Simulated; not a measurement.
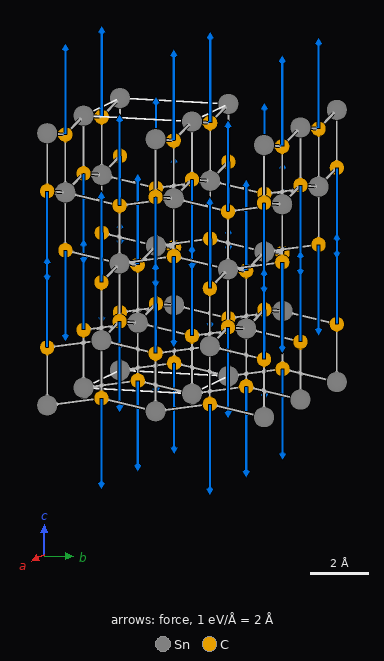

Starting geometry of solid SnC₂ (a generated structure, set up in I4_1/amd) (coarse preliminary run) with the computed forces as blue arrows. The picture is a ball-and-stick view of the conventional cell (2 times the calculation's cell), repeated 2 × 2 × 1 with one cell outlined, seen slightly off an axis. Lengths and directions refer to the drawn axes.

All numbers below come from DFT PBE, scalar-relativistic, plane waves, PAW.

The input:
```yaml
crystal:
  lattice:
    - [-1.98579345, 1.98579345, 4.78881662]
    - [1.98579345, -1.98579345, 4.78881662]
    - [1.98579345, 1.98579345, -4.78881662]
  atoms:
    - { symbol: Sn, position: [0.0, 0.0, 0.0] }
    - { symbol: Sn, position: [0.75, 0.25, 0.5] }
    - { symbol: C, position: [0.78721123, 0.78721123, 0.0] }
    - { symbol: C, position: [0.53721123, 0.03721123, 0.5] }
    - { symbol: C, position: [0.96278877, 0.46278877, 0.5] }
    - { symbol: C, position: [0.21278877, 0.21278877, 0.0] }
basis:
  ecutwfc: 420
kpoints:
  mp_grid: { grid: [6, 6, 6] }
hamiltonian:
  xc: pbe
scf:
  occupations: { method: gaussian, width: 0.1 }
  lower_state_search: "off"
output:
  forces: true
  stress: true
  eigenvalues: true
relax:
  adjacent_minimum: "off"
  f_tol: 0.04
  max_steps: 70
  cell: { stress_tol: 0.4 }
```

Command:
```bash
dft run input.yaml --threads 1 --pin off --max-ram 2560MiB --backend cpu --events-out ev --progress --plain --runs-dir out
```

Question: What follows when this structure is relaxed?

Answer: It isn't relaxed: the largest force vector, on C atoms, is 1.63 eV/Å. Measured relative to the changing cell, the final displacements run against the starting forces (cosine between the two patterns −1.00). After 10 accepted moves (14 points after the start) the energy has fallen by 720 meV per atom. Largest force component: 1.6 eV/Å at the start, 0.025 eV/Å at the end. The pressure goes from 60.08 to −0.04 GPa. The line search rejected the trial steps at points 7, 8 of the run, counted from 0. The SCF was repeated twice at an unchanged geometry on a basis and grid sized afresh for the cell, which shifted the energy by 43.9 meV per atom at most. The largest moves relative to the cell, 0.45 Å, are those of C3, C4, C5 and C6. C6 goes along −c. Sn stays in place. The volume changes by +43.1 %, with a = b 3.972 → 4.203 Å (+5.8 %), c 9.578 → 12.239 Å (+27.8 %). Near-neighbour distances that change, for instance: Sn1–C4 2.018 → 2.287 Å, Sn1–C3 2.038 → 2.159 Å. Bond angles that change, for instance: C4–Sn1–C4 159.7° → 133.6°, Sn1–C5–Sn1 159.7° → 133.6°, C3–Sn1–C4 100.2° → 113.2°. The space group stays I4_1/amd (No. 141).

Timing: the PBE cell relaxation behind this (6 atoms in its input) took 83 s of wall time on one thread of Arm Neoverse V1, with a peak memory of 0.45 GiB. The host was shared, and the program was a development build.
